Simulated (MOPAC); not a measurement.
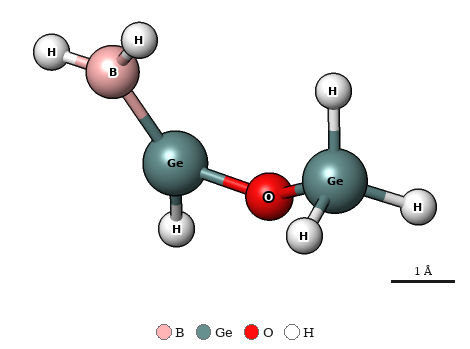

Figure 1. The starting structure (ball-and-stick view, seen at a tilt). Sticks mark near contacts.

# Ge2BH6O: geometry relaxation (part 1 of 3)

The run: geometry relaxation of Ge2BH6O, multiplicity 2. Method and program: MNDO, unrestricted, COSMO solvent benzene (MOPAC 23.2.5).

The geometry comes from this level: GFN2-xTB.

**Input (input.mop)**
```
GNORM=0.1 SYMMETRY CYCLES=200 LBFGS CHARGE=0 EPS=2.27 UHF MNDO AUX(PRECISION=6) THREADS=1


B    0.000000  1    0.000000  1    0.000000  1     0   0   0
Ge   1.930470  1    0.000000  1    0.000000  1     1   0   0
O    1.777269  1  120.948497  1    0.000000  1     2   1   0
Ge   1.734000  1  143.864301  1    4.379716  1     3   2   1
H    1.165876  1  118.310203  1  179.377482  1     1   2   3
H    1.168995  1  116.811568  1  359.730664  1     1   2   3
H    1.552756  1  143.489517  1  179.451028  1     2   1   3
H    1.501547  1  107.064145  1   87.578124  1     4   3   2
H    1.503436  1  110.059849  1  326.797200  1     4   3   2
H    1.497229  1  104.018419  1  206.603221  1     4   3   2
```

**File mol.sdf**
```

     RDKit          3D

 10  9  0  0  0  0  0  0  0  0999 V2000
   -1.6510    1.5105    0.5589 B   0  0  0  0  0  0  0  0  0  0  0  0
   -0.0586    1.4070   -0.5275 Ge  0  0  0  0  0  3  0  0  0  0  0  0
    0.9221   -0.0745   -0.5730 O   0  0  0  0  0  0  0  0  0  0  0  0
    1.0090   -1.7141   -0.0154 Ge  0  0  0  0  0  4  0  0  0  0  0  0
   -2.2537    2.5085    0.5629 H   0  0  0  0  0  0  0  0  0  0  0  0
   -1.9334    0.5566    1.1728 H   0  0  0  0  0  0  0  0  0  0  0  0
    0.8286    2.2053   -1.5208 H   0  0  0  0  0  0  0  0  0  0  0  0
    0.2677   -2.5582   -1.0117 H   0  0  0  0  0  0  0  0  0  0  0  0
    0.3935   -1.8272    1.3516 H   0  0  0  0  0  0  0  0  0  0  0  0
    2.4758   -2.0139    0.0023 H   0  0  0  0  0  0  0  0  0  0  0  0
  2  1  1  0
  3  2  1  0
  4  3  1  0
  5  1  1  0
  6  1  1  0
  7  2  1  0
  8  4  1  0
  9  4  1  0
 10  4  1  0
M  RAD  1   2   2
M  END
$$$$
```

Hardware: 1 thread of Arm Neoverse N1, 98 GiB of memory available, shared host.

Launch command:
```bash
obabel mol.sdf -omopin -xk "GNORM=0.1 SYMMETRY CYCLES=200 LBFGS CHARGE=0 EPS=2.27 UHF MNDO AUX(PRECISION=6) THREADS=1" -O input.mop
mopac input.mop
```

**What the program printed**
```
MOPAC v23.2.5
MNDO CALCULATION RESULTS

 *  MNDO       - The MNDO Hamiltonian to be used
 *  UHF        - UNRESTRICTED HARTREE-FOCK CALCULATION
 *  SYMMETRY   - SYMMETRY CONDITIONS TO BE IMPOSED
 *
 *
 *
 *                 CHARGE ON SYSTEM = 0
 *
 *
 *
 *  EPS=2.27   - USE COSMO IMPLICIT SOLVATION MODEL
 *  LBFGS      - USE THE LBFGS GEOMETRY OPTIMIZER
 *  THREADS=1  - MULTI-THREADING NOT USED
 *  CYCLES=    - DO A MAXIMUM OF 200 STEPS
 *  GNORM      - EXIT WHEN GRADIENT NORM DROPS BELOW 0.100
 *  AUX        - OUTPUT AUXILIARY INFORMATION

                    PARAMETER DEPENDENCE DATA

        REFERENCE ATOM      FUNCTION NO.    DEPENDENT ATOM(S)

             DESCRIPTIONS OF THE FUNCTIONS USED

GNORM=0.1 SYMMETRY CYCLES=200 LBFGS CHARGE=0 EPS=2.27 UHF MNDO AUX(PRECISION=6) THREADS=1

  ATOM    CHEMICAL      BOND LENGTH      BOND ANGLE     TWIST ANGLE
 NUMBER    SYMBOL       (ANGSTROMS)      (DEGREES)       (DEGREES)
   (I)                     NA:I           NB:NA:I       NC:NB:NA:I       NA    NB    NC
     1       B          0.00000000  *    0.0000000  *    0.0000000  *     0     0     0
     2      Ge          1.93047000  *    0.0000000  *    0.0000000  *     1     0     0
     3       O          1.77726900  *  120.9484970  *    0.0000000  *     2     1     0
     4      Ge          1.73400000  *  143.8643010  *    4.3797160  *     3     2     1
     5       H          1.16587600  *  118.3102030  *  179.3774820  *     1     2     3
     6       H          1.16899500  *  116.8115680  *   -0.2693360  *     1     2     3
     7       H          1.55275600  *  143.4895170  *  179.4510280  *     2     1     3
     8       H          1.50154700  *  107.0641450  *   87.5781240  *     4     3     2
     9       H          1.50343600  *  110.0598490  *  -33.2028000  *     4     3     2
    10       H          1.49722900  *  104.0184190  * -153.3967790  *     4     3     2

          CARTESIAN COORDINATES

    NO.       ATOM           X           Y           Z

     1         B          0.0000      0.0000      0.0000
     2        Ge          1.9305      0.0000      0.0000
     3         O          2.8445      1.5242      0.0000
     4        Ge          2.6903      3.2496      0.0781
     5         H         -0.5529     -1.0264     -0.0112
     6         H         -0.5273      1.0433      0.0049
     7         H          3.1785     -0.9238      0.0089
     8         H          2.6847      3.6261      1.5316
     9         H          1.4193      3.6848     -0.5969
    10         H          3.9063      3.7550     -0.6343

           Empirical Formula: H6 O B Ge2  =    10 atoms

      MOLECULAR POINT GROUP   :   C1

          UHF CALCULATION, NO. OF ALPHA ELECTRONS =   12
                           NO. OF BETA  ELECTRONS =   11

          Geometry optimization using L-BFGS
 CYCLE:     1 TIME:   0.016 TIME LEFT:  2.00D  GRAD.:    59.010 HEAT:-0.2008168
 CYCLE:     2 TIME:   0.000 TIME LEFT:  2.00D  GRAD.:    58.836 HEAT:-0.2349934
 CYCLE:     3 TIME:   0.008 TIME LEFT:  2.00D  GRAD.:    21.744 HEAT: -8.163574
 CYCLE:     4 TIME:   0.008 TIME LEFT:  2.00D  GRAD.:    28.679 HEAT: -8.412971
 CYCLE:     5 TIME:   0.008 TIME LEFT:  2.00D  GRAD.:    12.499 HEAT: -8.926265
 CYCLE:     6 TIME:   0.008 TIME LEFT:  2.00D  GRAD.:     9.356 HEAT: -9.225944
 CYCLE:     7 TIME:   0.008 TIME LEFT:  2.00D  GRAD.:    14.808 HEAT: -9.706270
 CYCLE:     8 TIME:   0.008 TIME LEFT:  2.00D  GRAD.:    10.178 HEAT: -9.944703
 CYCLE:     9 TIME:   0.008 TIME LEFT:  2.00D  GRAD.:    50.023 HEAT: -5.211065
 CYCLE:    10 TIME:   0.000 TIME LEFT:  2.00D  GRAD.:    16.720 HEAT: -9.908083
 CYCLE:    11 TIME:   0.008 TIME LEFT:  2.00D  GRAD.:    19.330 HEAT: -10.48935
 CYCLE:    12 TIME:   0.008 TIME LEFT:  2.00D  GRAD.:    27.405 HEAT: -11.59281
 CYCLE:    13 TIME:   0.008 TIME LEFT:  2.00D  GRAD.:    39.377 HEAT: -12.98208
 CYCLE:    14 TIME:   0.008 TIME LEFT:  2.00D  GRAD.:    38.609 HEAT: -14.83529
 CYCLE:    15 TIME:   0.008 TIME LEFT:  2.00D  GRAD.:    30.891 HEAT: -16.85460
 CYCLE:    16 TIME:   0.008 TIME LEFT:  2.00D  GRAD.:    21.367 HEAT: -18.59745
 CYCLE:    17 TIME:   0.008 TIME LEFT:  2.00D  GRAD.:    15.198 HEAT: -19.90326
 CYCLE:    18 TIME:   0.008 TIME LEFT:  2.00D  GRAD.:    16.700 HEAT: -20.54705
 CYCLE:    19 TIME:   0.008 TIME LEFT:  2.00D  GRAD.:    15.056 HEAT: -20.66116
 CYCLE:    20 TIME:   0.000 TIME LEFT:  2.00D  GRAD.:     4.804 HEAT: -20.83967
 CYCLE:    21 TIME:   0.008 TIME LEFT:  2.00D  GRAD.:     3.598 HEAT: -20.88419
 CYCLE:    22 TIME:   0.008 TIME LEFT:  2.00D  GRAD.:     6.636 HEAT: -20.99338
 CYCLE:    23 TIME:   0.008 TIME LEFT:  2.00D  GRAD.:     4.692 HEAT: -21.01158
 CYCLE:    24 TIME:   0.008 TIME LEFT:  2.00D  GRAD.:     3.562 HEAT: -21.02469
 CYCLE:    25 TIME:   0.008 TIME LEFT:  2.00D  GRAD.:     1.651 HEAT: -21.05207
 CYCLE:    26 TIME:   0.008 TIME LEFT:  2.00D  GRAD.:     1.027 HEAT: -21.05038
 CYCLE:    27 TIME:   0.008 TIME LEFT:  2.00D  GRAD.:     1.212 HEAT: -21.04818
 CYCLE:    28 TIME:   0.008 TIME LEFT:  2.00D  GRAD.:     0.506 HEAT: -21.04999
 CYCLE:    29 TIME:   0.008 TIME LEFT:  2.00D  GRAD.:     0.441 HEAT: -21.05268
 CYCLE:    30 TIME:   0.008 TIME LEFT:  2.00D  GRAD.:     0.698 HEAT: -21.05206
 CYCLE:    31 TIME:   0.008 TIME LEFT:  2.00D  GRAD.:     0.621 HEAT: -21.05332
 CYCLE:    32 TIME:   0.008 TIME LEFT:  2.00D  GRAD.:     0.945 HEAT: -21.05830
 CYCLE:    33 TIME:   0.008 TIME LEFT:  2.00D  GRAD.:     0.483 HEAT: -21.05984
 CYCLE:    34 TIME:   0.000 TIME LEFT:  2.00D  GRAD.:     0.615 HEAT: -21.05753
 CYCLE:    35 TIME:   0.008 TIME LEFT:  2.00D  GRAD.:     1.027 HEAT: -21.06287
 CYCLE:    36 TIME:   0.008 TIME LEFT:  2.00D  GRAD.:     1.366 HEAT: -21.07854
 CYCLE:    37 TIME:   0.008 TIME LEFT:  2.00D  GRAD.:     1.710 HEAT: -21.07781
 CYCLE:    38 TIME:   0.008 TIME LEFT:  2.00D  GRAD.:     2.062 HEAT: -21.09240
 CYCLE:    39 TIME:   0.008 TIME LEFT:  2.00D  GRAD.:     2.659 HEAT: -21.08323
 CYCLE:    40 TIME:   0.008 TIME LEFT:  2.00D  GRAD.:     3.461 HEAT: -21.06687
 CYCLE:    41 TIME:   0.000 TIME LEFT:  2.00D  GRAD.:     4.246 HEAT: -21.06428
 CYCLE:    42 TIME:   0.008 TIME LEFT:  2.00D  GRAD.:     4.996 HEAT: -21.04705
 CYCLE:    43 TIME:   0.008 TIME LEFT:  2.00D  GRAD.:     5.383 HEAT: -21.02511
 CYCLE:    44 TIME:   0.008 TIME LEFT:  2.00D  GRAD.:     7.256 HEAT: -21.03234
 CYCLE:    45 TIME:   0.008 TIME LEFT:  2.00D  GRAD.:     6.086 HEAT: -21.04899
 CYCLE:    46 TIME:   0.008 TIME LEFT:  2.00D  GRAD.:    15.967 HEAT: -20.85376
 CYCLE:    47 TIME:   0.000 TIME LEFT:  2.00D  GRAD.:    16.636 HEAT: -20.83117
 CYCLE:    48 TIME:   0.008 TIME LEFT:  2.00D  GRAD.:    26.608 HEAT: -20.38408
 CYCLE:    49 TIME:   0.008 TIME LEFT:  2.00D  GRAD.:    30.491 HEAT: -20.32296
 CYCLE:    50 TIME:   0.008 TIME LEFT:  2.00D  GRAD.:    22.545 HEAT: -20.67882
 CYCLE:    51 TIME:   0.008 TIME LEFT:  2.00D  GRAD.:    13.295 HEAT: -20.95173
 CYCLE:    52 TIME:   0.008 TIME LEFT:  2.00D  GRAD.:    10.412 HEAT: -21.01027
 CYCLE:    53 TIME:   0.008 TIME LEFT:  2.00D  GRAD.:     4.290 HEAT: -21.04950
 CYCLE:    54 TIME:   0.000 TIME LEFT:  2.00D  GRAD.:     6.739 HEAT: -21.04625
 CYCLE:    55 TIME:   0.008 TIME LEFT:  2.00D  GRAD.:    46.049 HEAT: -19.47139
 CYCLE:    56 TIME:   0.008 TIME LEFT:  2.00D  GRAD.:    44.491 HEAT: -19.17004
 CYCLE:    57 TIME:   0.008 TIME LEFT:  2.00D  GRAD.:    36.710 HEAT: -19.83345
 CYCLE:    58 TIME:   0.008 TIME LEFT:  2.00D  GRAD.:    53.935 HEAT: -18.71653
 CYCLE:    59 TIME:   0.008 TIME LEFT:  2.00D  GRAD.:    20.622 HEAT: -20.57522
 CYCLE:    60 TIME:   0.008 TIME LEFT:  2.00D  GRAD.:   104.941 HEAT: -4.625311
 CYCLE:    61 TIME:   0.008 TIME LEFT:  2.00D  GRAD.:    62.296 HEAT: -16.96674
 CYCLE:    62 TIME:   0.008 TIME LEFT:  2.00D  GRAD.:    62.967 HEAT: -14.64978
 CYCLE:    63 TIME:   0.008 TIME LEFT:  2.00D  GRAD.:    42.722 HEAT: -18.86484
 CYCLE:    64 TIME:   0.008 TIME LEFT:  2.00D  GRAD.:    51.945 HEAT: -18.01793
 CYCLE:    65 TIME:   0.008 TIME LEFT:  2.00D  GRAD.:    25.311 HEAT: -19.42908
 CYCLE:    66 TIME:   0.008 TIME LEFT:  2.00D  GRAD.:    32.519 HEAT: -19.57699
 CYCLE:    67 TIME:   0.008 TIME LEFT:  2.00D  GRAD.:    68.768 HEAT: -17.47648
 CYCLE:    68 TIME:   0.008 TIME LEFT:  2.00D  GRAD.:    25.645 HEAT: -20.07465

           HEAT OF FORMATION IS ESSENTIALLY STATIONARY

          CURRENT BEST VALUE OF HEAT OF FORMATION =    -21.092387

 GNORM=0.1 SYMMETRY CYCLES=200 LBFGS CHARGE=0 EPS=2.27 UHF MNDO AUX(PRECISION=6) THREADS=1

  B    -0.00000007 +1   -0.0000001 +1   -0.0000000 +1     0     0     0
 Ge     2.03855016 +1    0.0000000 +1    0.0000000 +1     1     0     0
  O     1.73336558 +1  112.6470215 +1    0.0000000 +1     2     1     0
 Ge     1.74405806 +1  178.3857714 +1 -168.8567217 +1     3     2     1
  H     1.16440721 +1  124.8962259 +1 -175.5720260 +1     1     2     3
  H     1.16420006 +1  127.3665018 +1    7.4552302 +1     1     2     3
  H     1.49515310 +1  110.3157232 +1  120.3996658 +1     2     1     3
  H     1.49388843 +1  108.5376800 +1   88.7520007 +1     4     3     2
  H     1.49461712 +1  108.2209861 +1  -31.2960748 +1     4     3     2
  H     1.49357107 +1  108.7125235 +1 -150.9226127 +1     4     3     2

 -------------------------------------------------------------------------------
 GNORM=0.1 SYMMETRY CYCLES=200 LBFGS CHARGE=0 EPS=2.27 UHF MNDO AUX(PRECISION=6) THREADS=1

     HERBERTS TEST WAS SATISFIED IN BFGS
     SCF FIELD WAS ACHIEVED

                              MNDO CALCULATION

          FINAL HEAT OF FORMATION =        -21.09239 KCAL/MOL =     -88.25055 KJ/MOL
          VAN DER WAALS AREA      =        151.35 SQUARE ANGSTROMS

          DIELECTRIC ENERGY       =         -0.20399 EV
          COSMO AREA              =        151.35 SQUARE ANGSTROMS
          COSMO VOLUME            =        146.37 CUBIC ANGSTROMS

          GRADIENT NORM           =          2.06153          =       0.65191 PER ATOM
          IONIZATION POTENTIAL    =          7.874879 EV
          ALPHA SOMO LUMO (EV)    =         -7.875  0.918
          BETA  SOMO LUMO (EV)    =        -10.352  0.217
          NO. OF ALPHA ELECTRONS  =         12
          NO. OF BETA  ELECTRONS  =         11
          MOLECULAR WEIGHT        =        178.0368         POINT GROUP:  C1

          MOLECULAR DIMENSIONS (Angstroms)

            Atom       Atom       Distance
            H     9    H     5     6.82362
            H     7    H     8     4.16557
            H    10   Ge     2     2.51629

          SCF CALCULATIONS        =         71

          WALL-CLOCK TIME         =      0.500 SECONDS
          COMPUTATION TIME        =      0.491 SECONDS

       FINAL  POINT  AND  DERIVATIVES

   PARAMETER     ATOM    TYPE            VALUE        GRADIENT
      1          1  B    CARTESIAN X    -0.000000     -0.000000  KCAL/ANGSTROM
      2          1  B    CARTESIAN Y    -0.000000     -0.000000  KCAL/ANGSTROM
      3          1  B    CARTESIAN Z    -0.000000     -0.000000  KCAL/ANGSTROM
      4          2 Ge    BOND            2.038550     -0.000754  KCAL/ANGSTROM
      5          2 Ge    ANGLE           0.000000      0.000000  KCAL/RADIAN
      6          2 Ge    DIHEDRAL        0.000000      0.000000  KCAL/RADIAN
      7          3  O    BOND            1.733366     -1.058408  KCAL/ANGSTROM
      8          3  O    ANGLE         112.647021      0.189185  KCAL/RADIAN
      9          3  O    DIHEDRAL        0.000000      0.000000  KCAL/RADIAN
     10          4 Ge    BOND            1.744058     -0.044528  KCAL/ANGSTROM
     11          4 Ge    ANGLE         181.614229      0.067785  KCAL/RADIAN
     12          4 Ge    DIHEDRAL       11.143278     -0.217129  KCAL/RADIAN
     13          5  H    BOND            1.164407      0.977959  KCAL/ANGSTROM
     14          5  H    ANGLE         124.896226     -0.228784  KCAL/RADIAN
     15          5  H    DIHEDRAL      184.427974     -0.256561  KCAL/RADIAN
     16          6  H    BOND            1.164200      0.912784  KCAL/ANGSTROM
     17          6  H    ANGLE         127.366502      0.180739  KCAL/RADIAN
     18          6  H    DIHEDRAL      367.455230      0.062041  KCAL/RADIAN
     19          7  H    BOND            1.495153      0.154506  KCAL/ANGSTROM
     20          7  H    ANGLE         110.315723      0.422691  KCAL/RADIAN
     21          7  H    DIHEDRAL      120.399666     -0.199832  KCAL/RADIAN
     22          8  H    BOND            1.493888     -0.064206  KCAL/ANGSTROM
     23          8  H    ANGLE         108.537680      0.351837  KCAL/RADIAN
     24          8  H    DIHEDRAL       88.752001      0.358774  KCAL/RADIAN
     25          9  H    BOND            1.494617      0.089386  KCAL/ANGSTROM
     26          9  H    ANGLE         108.220986     -0.244587  KCAL/RADIAN
     27          9  H    DIHEDRAL      328.703925     -0.711326  KCAL/RADIAN
     28         10  H    BOND            1.493571     -0.011066  KCAL/ANGSTROM
     29         10  H    ANGLE         108.712523     -0.030028  KCAL/RADIAN
     30         10  H    DIHEDRAL      209.077387      0.148225  KCAL/RADIAN

  ATOM    CHEMICAL      BOND LENGTH      BOND ANGLE     TWIST ANGLE
 NUMBER    SYMBOL       (ANGSTROMS)      (DEGREES)       (DEGREES)
   (I)                     NA:I           NB:NA:I       NC:NB:NA:I       NA    NB    NC
     1       B         -0.00000007  *   -0.0000001  *   -0.0000000  *     0     0     0
     2      Ge          2.03855016  *    0.0000000  *    0.0000000  *     1     0     0
     3       O          1.73336558  *  112.6470215  *    0.0000000  *     2     1     0
     4      Ge          1.74405806  *  178.3857714  * -168.8567217  *     3     2     1
     5       H          1.16440721  *  124.8962259  * -175.5720260  *     1     2     3
     6       H          1.16420006  *  127.3665018  *    7.4552302  *     1     2     3
     7       H          1.49515310  *  110.3157232  *  120.3996658  *     2     1     3
     8       H          1.49388843  *  108.5376800  *   88.7520007  *     4     3     2
     9       H          1.49461712  *  108.2209861  *  -31.2960748  *     4     3     2
    10       H          1.49357107  *  108.7125235  * -150.9226127  *     4     3     2

                             CARTESIAN COORDINATES

   1    B       -0.000000072    -0.000000108    -0.000000003
   2   Ge        2.038550085    -0.000000108    -0.000000003
   3    O        2.705987446     1.599713490    -0.000000003
   4   Ge        3.421762360     3.190095407    -0.009495001
   5    H       -0.666147944    -0.952184137     0.073734228
   6    H       -0.706566217     0.917448960    -0.120055237
   7    H        2.557656797    -0.709525840     1.209373491
   8    H        3.391705556     3.716120085    -1.407385295
   9    H        4.829962593     3.071719145     0.477166579
  10    H        2.635404048     4.074913817     0.901269253

           Empirical Formula: H6 O B Ge2  =    10 atoms

      MOLECULAR POINT GROUP   :   C1

          ALPHA EIGENVALUES
 -37.68102 -21.13596 -16.47389 -15.31998 -13.85997 -13.16655 -13.04853 -12.57589
 -11.60590 -11.37150 -10.47350  -7.87488   0.91761   1.63088   1.99395   2.53634
   2.88889   2.91761   3.07894   5.04396   5.67791   6.06145

           BETA EIGENVALUES
 -37.54894 -20.92097 -16.44510 -15.24995 -13.58843 -13.07226 -12.82339 -12.51220
 -11.53245 -11.17762 -10.35190   0.21730   1.35876   1.98073   2.10243   2.79159
   2.94262   3.21226   3.25298   5.21657   5.78016   6.18510

              NET ATOMIC CHARGES AND DIPOLE CONTRIBUTIONS
```
